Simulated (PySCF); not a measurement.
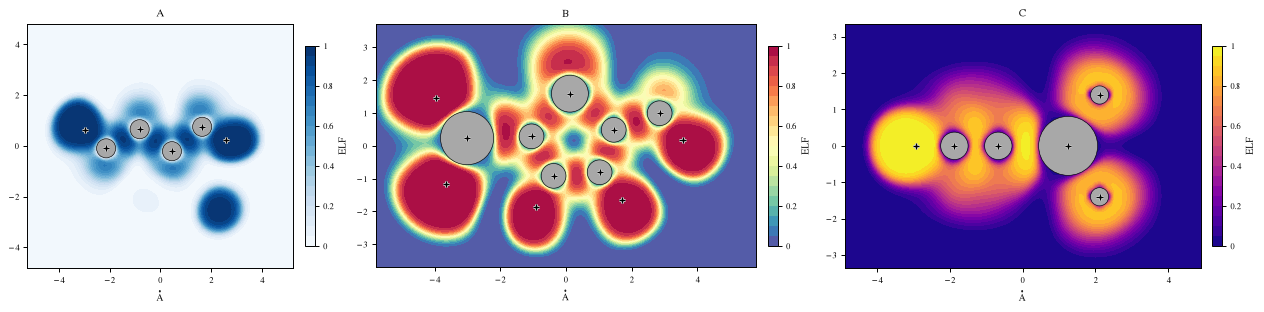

The electron localisation function of 3 systems, each on a plane through atoms (crosses mark nuclei in the plane; grey discs cover the cores).

Theory: PBE0/pcSseg-1, SCF density, gas phase, non-relativistic in PySCF 2.14.0.

System 1: C₅H₇AlS (SMILES Cc1cc[c]([AlH2])s1), the plane of atoms C1, C2 and S7. Geometry: GFN2-xTB.

```xyz
14

C    -2.6278   -0.4324    0.5316
C    -1.2007   -0.1787    0.2003
C    -0.6678    0.2241   -0.9877
C     0.7330    0.3545   -0.9434
C     1.3008    0.0542    0.2775
Al    3.2516    0.2130    0.4353
S     0.0343   -0.4025    1.3942
H    -2.7893   -1.4882    0.7513
H    -3.2613   -0.1489   -0.3059
H    -2.9269    0.1385    1.4099
H    -1.2617    0.4200   -1.8642
H     1.3355    0.6633   -1.7868
H     4.0750    0.0018    1.7305
H     4.0047    0.5808   -0.8648
```

System 2: C₆H₁₄ClFSi, the plane of atoms C1, C2 and C3. Geometry: GFN2-xTB.

```xyz
23

C     1.9039   -1.3104   -0.8816
C     1.4149   -0.6434    0.3969
C     0.1181    0.1807    0.2770
C    -0.1634    0.7679    1.6648
Si    0.3740    1.6213   -0.9814
C    -1.0707   -0.6707   -0.1604
C    -2.4343   -0.0080   -0.0606
F    -0.9102   -1.0611   -1.4707
Cl   -1.1679   -2.2179    0.7803
H     1.2118   -2.0746   -1.2218
H     2.0290   -0.5803   -1.6785
H     2.8657   -1.7850   -0.6970
H     2.1954    0.0332    0.7548
H     1.2794   -1.4092    1.1651
H    -0.9966    1.4656    1.6534
H    -0.3830   -0.0258    2.3786
H     0.7147    1.3047    2.0167
H    -0.5811    2.6857   -0.6532
H     0.1731    1.1933   -2.3599
H     1.7304    2.1274   -0.7733
H    -2.7189    0.1340    0.9764
H    -2.4179    0.9495   -0.5761
H    -3.1714   -0.6500   -0.5395
```

System 3: C₂HAlF₂, the molecular plane. Geometry: GFN2-xTB.

```json
{"atom": "C", "x (Å)": "1.8715", "y (Å)": "-0.0852", "z (Å)": "0.2328"}
{"atom": "C", "x (Å)": "0.6684", "y (Å)": "-0.0341", "z (Å)": "0.1568"}
{"atom": "Al", "x (Å)": "-1.2452", "y (Å)": "0.0561", "z (Å)": "0.0510"}
{"atom": "F", "x (Å)": "-2.2027", "y (Å)": "-1.0832", "z (Å)": "0.7489"}
{"atom": "F", "x (Å)": "-2.0116", "y (Å)": "1.2790", "z (Å)": "-0.7358"}
{"atom": "H", "x (Å)": "2.9228", "y (Å)": "-0.1307", "z (Å)": "0.2978"}
```

**Match each panel to its system.**

Panel A is system 2, C₆H₁₄ClFSi: the plane holds C and H. C–C (1.52 Å): the ELF peaks at about 0.95 between the atoms (localised, covalent bonding). Panel B is system 1, C₅H₇AlS: the plane holds C, Al, S and H. C–C (1.36 Å): the ELF peaks at about 0.95 between the atoms (a covalent bond). Panel C is system 3, C₂HAlF₂: the plane holds C, Al, F and H. C–C (1.21 Å): the ELF peaks at about 0.85 between the atoms (a multiple bond).

Time and hardware: 3 timed runs behind this (PBE0/pcSseg-1 NMR shielding; inputs of 6 to 23 atoms) needed 13 s to 2.1 min of wall time each, on one thread of Arm Neoverse N1. The hosts were shared with other jobs.
